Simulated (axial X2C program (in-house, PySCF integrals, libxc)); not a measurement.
IrBr⁺: relativistic diatomic calculation

System: IrBr⁺, single determinant with M_S = 3/2 and |Λ| = 2.
Method: PBE0, spin-free X2C-1e, Ir dyall-cv3z, Br dyall-cv3z (cores contracted) (axial X2C program (in-house, PySCF integrals, libxc)).

**Input**
```
{"zs": [77, 35], "q": 1, "bas": ["dyall-cv3z", "dyall-cv3z"], "levels": ["PBE0", "HF", "PBEsol"], "cc": true, "r0": 2.36, "thr": -2.0, "nmax": 90, "npts": 10, "nst": 2, "ntry": 6}
```

The line is the task of a batch: nuclear charges, charge, bases, the levels to run, a first guess of the distance and further settings. This report covers PBE0 without spin-orbit coupling. The log is that of the reference distance 2.237 Å.

The run was one of a batch that the task file lists, launched with:
```bash
python <driver script> task.json out
```

**The program's output**
```
spin-free X2C-1e  PBE0
basis functions 280  fitting functions 1457  grid points 5801
iter        total energy     max residual
   1     -20432.411507167     7.55e+01
   2     -20434.452364735     4.01e+01
   3     -20435.173853212     6.08e+00
   4     -20435.252439870     2.43e+00
   5     -20435.279245732     8.47e-01
   6     -20435.288226444     4.94e-01
   7     -20435.290286484     1.28e-01
   8     -20435.290432864     6.75e-02
   9     -20435.290452805     2.25e-02
  10     -20435.290459112     1.39e-02
  11     -20435.290459795     3.26e-03
  12     -20435.290459908     1.56e-03
  13     -20435.290459939     6.42e-04
  14     -20435.290459955     5.74e-04
  15     -20435.290459961     1.17e-04
  16     -20435.290459963     1.41e-04
  17     -20435.290459964     4.79e-05
  18     -20435.290459964     1.12e-05
converged
one-electron -29315.76167699  Coulomb 8688.22619053  exact exchange -109.58926026  xc functional -335.68586676  nuclear repulsion 637.52015352
```

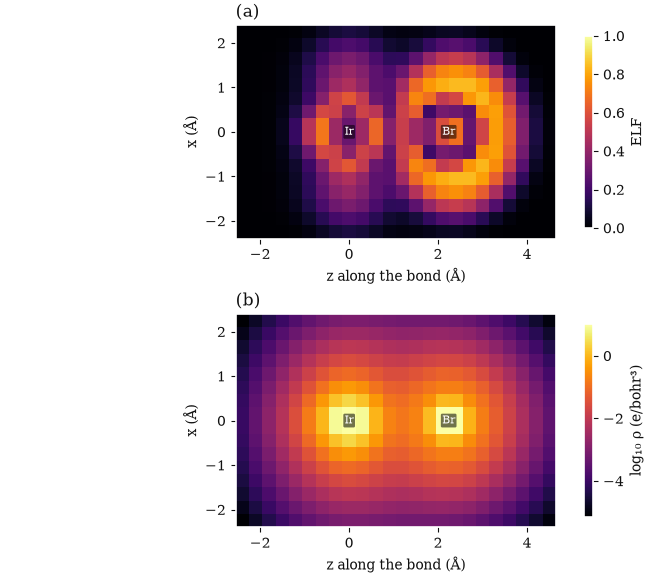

Figure 1. (a) electron localisation function; (b) electron density on a logarithmic scale, in a plane that holds the axis, at 2.24 Å, on points 0.3 Å apart (one half computed, the other mirrored); the structure near the nuclei is finer than these points.

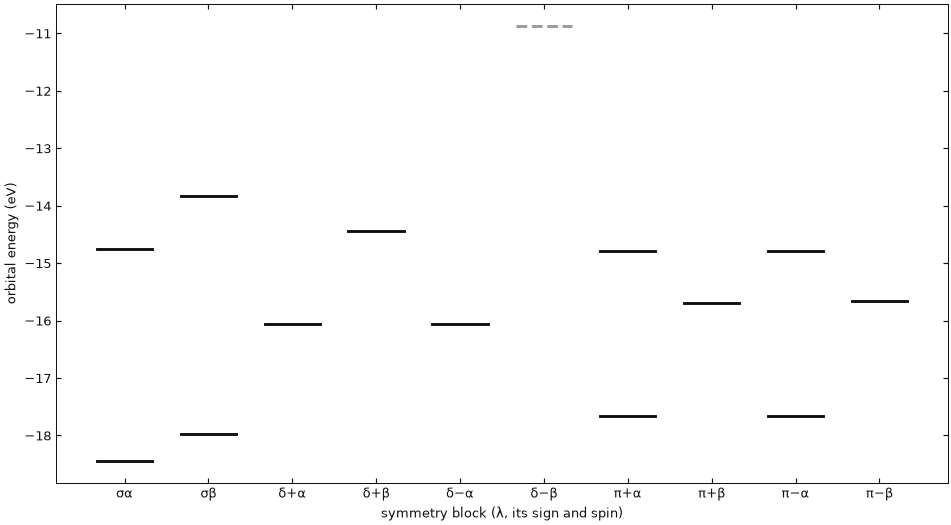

Figure 2. Orbital energies near the frontier at 2.24 Å, filled (solid) and empty (dashed); a label such as π−α means λ = −1 and α spin. The highest filled orbital (σβ; 53 % Ir d, 28 % Ir s) lies at −13.83 eV, the lowest empty one (δ−β; 100 % Ir d) at −10.87 eV.

**Outcome**

- outcome: not converged in a step after the SCF shown
- largest ⟨S²⟩ along the curve: 3.76
- hardware: 1 thread of Arm Neoverse V2, 24 GiB of memory available, shared host
- wall time: 6 s
- peak memory: 1.1 GiB

**What went wrong**

The SCF whose log is shown converged, but a later step did not. The run therefore gave no full result.
